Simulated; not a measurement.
## Electronic structure of C2H3F2N (SMILES CN=C(F)F) in real space

Input

```
crystal:
  periodic: [false, false, false]
  atoms:
    - { symbol: C, position_ang: [-0.7921, -0.2518, 0.5781] }
    - { symbol: "N", position_ang: [0.2149, 0.7555, 0.298] }
    - { symbol: C, position_ang: [0.9944, 0.3777, -0.6394] }
    - { symbol: F, position_ang: [1.97912, 1.08538, -1.1523] }
    - { symbol: F, position_ang: [0.75407, -0.80158, -1.26965] }
    - { symbol: H, position_ang: [-1.4869, 0.1984, 1.3579] }
    - { symbol: H, position_ang: [-0.4067, -1.161, 0.916] }
    - { symbol: H, position_ang: [-1.4272, -0.3541, -0.3247] }
basis:
  gaussian: { orbitals: def2-SVP }
hamiltonian:
  xc: b3lyp
  dispersion: d4
relax:
  f_tol: 0.015
  max_steps: 40
output:
  orbitals: {}
```

Launched as:

```sh
dft run input.yaml --threads 1 --pin off --max-ram 2048MiB --backend cpu --events-out ev --progress --plain --runs-dir out
```

The fields are those of the relaxed geometry.

Theory: RKS B3LYP-D4/def2-SVP.

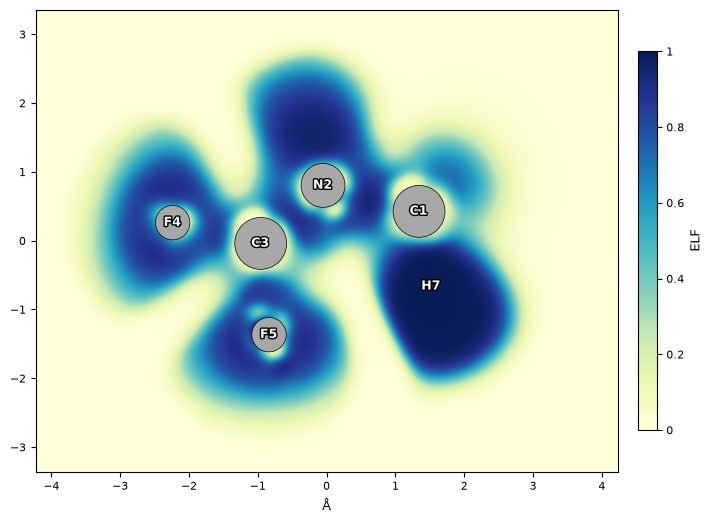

Figure 1. ELF on the plane of atoms F4, C3 and F5. Grey discs cover the atomic cores.

Read the bonding off the picture.

- The plane passes through C, N, F and H nuclei.
- C–N (1.24 Å): the ELF peaks at about 0.85 between the atoms: a multiple bond.
- C–F (1.31 Å): the ELF peaks at about 0.85 between the atoms; a polar covalent bond.
- C–H (1.10 Å): the ELF climbs to about 1 towards the hydrogen, as it does in any bond to H (an ordinary covalent bond to hydrogen).
- The ELF also peaks beside F5, F4 and N2, away from the bonds: lone-pair regions.

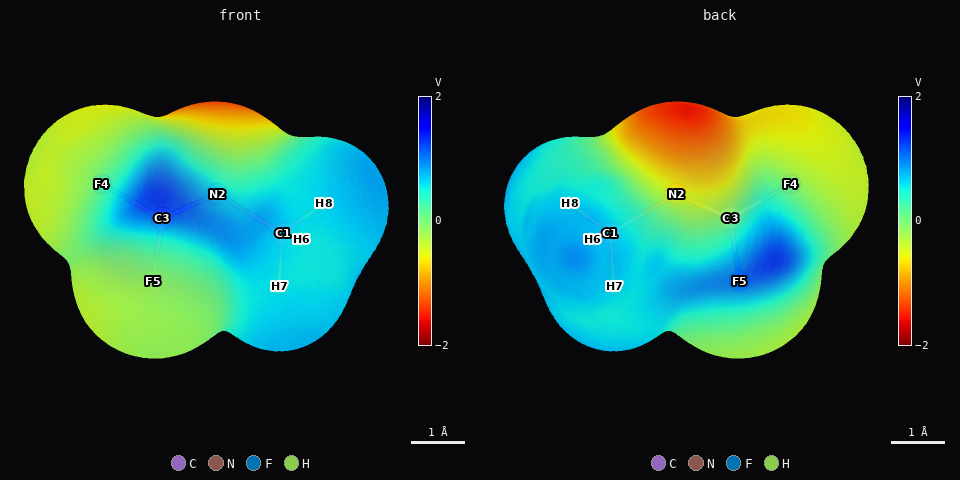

Figure 2. The molecular electrostatic potential painted on the density surface at 0.002 e/bohr³, seen from the front and from behind; red is negative and blue positive.

Describe the electrostatic potential map.

The most negative region (about −1.6 V) lies over N2, the most positive (about +1.3 V) over the π face of C3. N2 is a likely acceptor of a hydrogen bond.

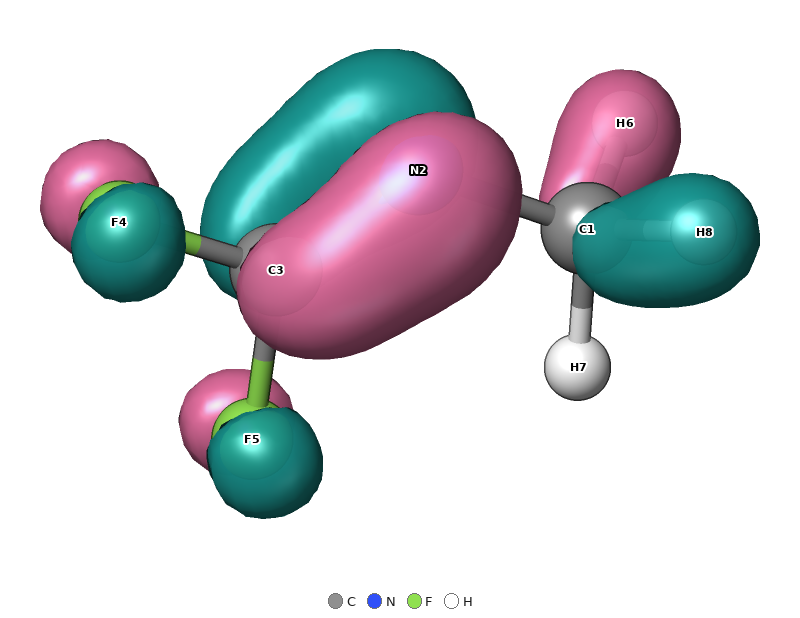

Figure 3. The HOMO−1 at ±0.2 Å⁻³ᐟ² (teal and pink are the two phases), seen at a tilt.

Where does this orbital lie, and at what energy?

It lies mainly on N2 (about 40 %), C3 (about 20 %), C1 (about 10 %), F4 (about 10 %) and F5 (about 10 %). Its energy is −8.32 eV.

Run time: the B3LYP-D4/def2-SVP relaxation behind this (8 atoms in its input) took 73 s of wall time on one thread of Arm Neoverse V1. The host was shared, and the program was a development build.
